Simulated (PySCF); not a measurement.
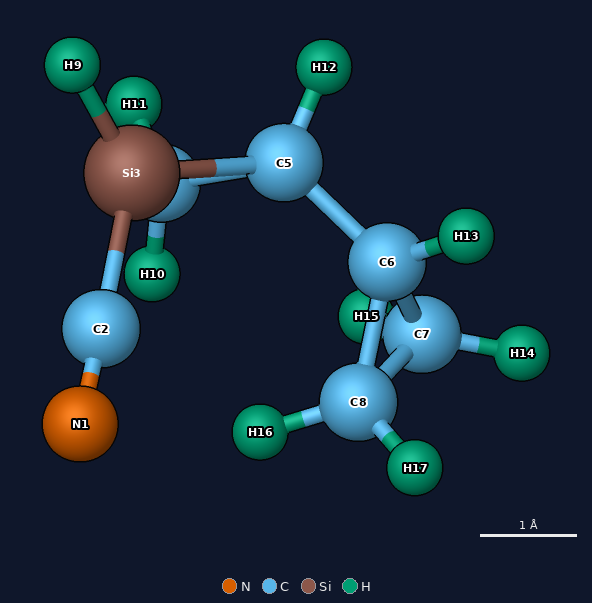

**Figure 1.** The structure (ball-and-stick view, seen at a tilt; atoms are numbered from 1 in the order of the input). Bond lengths as drawn: C–C 1.49 to 1.54 Å, C–H 1.08 to 1.09 Å, C–N 1.15 Å, C–Si 1.85 to 1.90 Å and H–Si 1.45 Å.

NMR shielding calculation, with input and output: C6H9NSi

System: C6H9NSi.
Method: GIAO HF/pcSseg-1 NMR shielding, non-relativistic, gas phase (PySCF 2.14.0).

The geometry comes from this level: GFN2-xTB. Figures and captions count atoms from 1; the log counts them from 0 in places.

**Input file**
```
{"job": {"kind": "nmr", "xc": "HF", "basis": "pcSseg-1", "pop": false}, "charge": 0, "multiplicity": 1}
N      2.413962     0.506985    -2.287883
C      2.127091    -0.130150    -1.378703
Si     1.708061    -1.179507     0.084849
C     -0.106652    -1.664131     0.208561
C      0.294545    -0.545516     1.181677
C     -0.306220     0.818345     1.064226
C     -1.758578     0.996623     0.717534
C     -0.697338     1.407827    -0.256249
H      2.808094    -1.994312     0.559255
H     -0.791744    -1.395391    -0.583128
H     -0.383078    -2.604513     0.665178
H      0.327979    -0.871435     2.218262
H      0.097223     1.512197     1.794424
H     -2.320318     1.764589     1.227510
H     -2.337217     0.112474     0.497094
H     -0.559629     0.816905    -1.148654
H     -0.523178     2.461040    -0.414188
```

The first line tells a small driver script what to run in PySCF; the rest is the geometry in Å.

Run on 1 CPU thread, shared host.

Run as:
```bash
OMP_NUM_THREADS=1 python <driver script> task.json out
```

**What the program printed**
```
final grid: 138520 points
cycle   1  E = -575.5580856079  dE =  1.964e+00  |g| = 5.755e-01  |ddm| = 3.690e+00
cycle   2  E = -575.6451110185  dE = -8.703e-02  |g| = 4.049e-01  |ddm| = 7.674e-01
cycle   3  E = -575.6793491273  dE = -3.424e-02  |g| = 1.093e-01  |ddm| = 3.020e-01
cycle   4  E = -575.6832964814  dE = -3.947e-03  |g| = 1.876e-02  |ddm| = 1.391e-01
cycle   5  E = -575.6834211864  dE = -1.247e-04  |g| = 6.237e-03  |ddm| = 2.783e-02
cycle   6  E = -575.6834367103  dE = -1.552e-05  |g| = 2.571e-03  |ddm| = 1.096e-02
cycle   7  E = -575.6834393803  dE = -2.670e-06  |g| = 7.867e-04  |ddm| = 4.274e-03
cycle   8  E = -575.6834396757  dE = -2.954e-07  |g| = 1.601e-04  |ddm| = 1.827e-03
cycle   9  E = -575.6834396949  dE = -1.918e-08  |g| = 6.061e-05  |ddm| = 4.864e-04
cycle  10  E = -575.6834396973  dE = -2.383e-09  |g| = 1.843e-05  |ddm| = 1.687e-04
cycle  11  E = -575.6834396976  dE = -3.497e-10  |g| = 7.387e-06  |ddm| = 6.816e-05
converged SCF energy = -575.6834396976

GIAO shielding tensors (ppm)
atom      isotropic    diamagn.    paramagn.     s11        s22        s33       span
  0 N     -108.422     336.735    -445.157   -322.468   -314.128    311.330    633.798
  1 C       60.978     263.880    -202.902    -55.243    -53.603    291.779    347.022
  2 Si     524.790     877.705    -352.914    430.381    438.167    705.823    275.442
  3 C      199.505     252.877     -53.372    178.999    196.210    223.306     44.307
  4 C      184.623     250.431     -65.808    157.385    174.272    222.211     64.825
  5 C      188.286     246.908     -58.623    156.702    174.760    233.394     76.692
  6 C      192.120     254.294     -62.174    167.109    184.099    225.153     58.044
  7 C      193.861     249.844     -55.984    168.455    187.729    225.398     56.943
  8 H       28.883      28.430       0.453     23.141     26.217     37.289     14.148
  9 H       32.008      32.637      -0.629     25.939     31.581     38.504     12.565
 10 H       31.669      30.706       0.963     25.352     26.513     43.143     17.791
 11 H       30.800      31.557      -0.757     23.749     28.208     40.442     16.692
 12 H       31.055      31.940      -0.884     23.000     28.068     42.098     19.097
 13 H       31.713      31.595       0.118     25.084     26.539     43.516     18.432
 14 H       31.822      32.567      -0.745     24.683     30.755     40.028     15.346
 15 H       31.976      33.891      -1.916     25.941     30.496     39.489     13.548
 16 H       31.681      32.077      -0.396     25.342     26.532     43.170     17.828
```

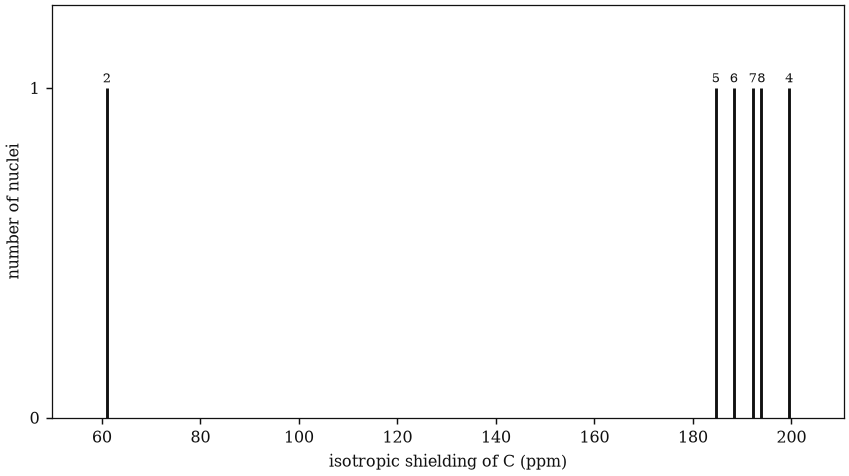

**Figure 2.** Isotropic shieldings of the carbon nuclei in this fixed geometry, labelled by atom number; shielding grows to the right, so chemical shift grows to the left. The least shielded is C2 (61.0 ppm), the most shielded C4 (199.5 ppm).

**Results in brief**

```json
{"quantity": "outcome", "value": "converged"}
{"quantity": "total energy", "value": "−575.683440 hartree"}
{"quantity": "HOMO", "value": "−9.34 eV"}
{"quantity": "LUMO", "value": "2.56 eV"}
{"quantity": "dipole moment", "value": "3.76 D"}
{"quantity": "isotropic shielding, N", "value": "−108.4 ppm"}
{"quantity": "isotropic shielding, C", "value": "61.0 to 199.5 ppm"}
{"quantity": "isotropic shielding, Si", "value": "524.8 ppm"}
{"quantity": "isotropic shielding, H", "value": "28.9 to 32.0 ppm"}
{"quantity": "wall time", "value": "14 s"}
{"quantity": "peak memory", "value": "0.81 GiB"}
```

Settings chosen away from the usual ones: HF/pcSseg-1.

Hardware used: one thread of Arm Neoverse V1. The machine was shared with other jobs.
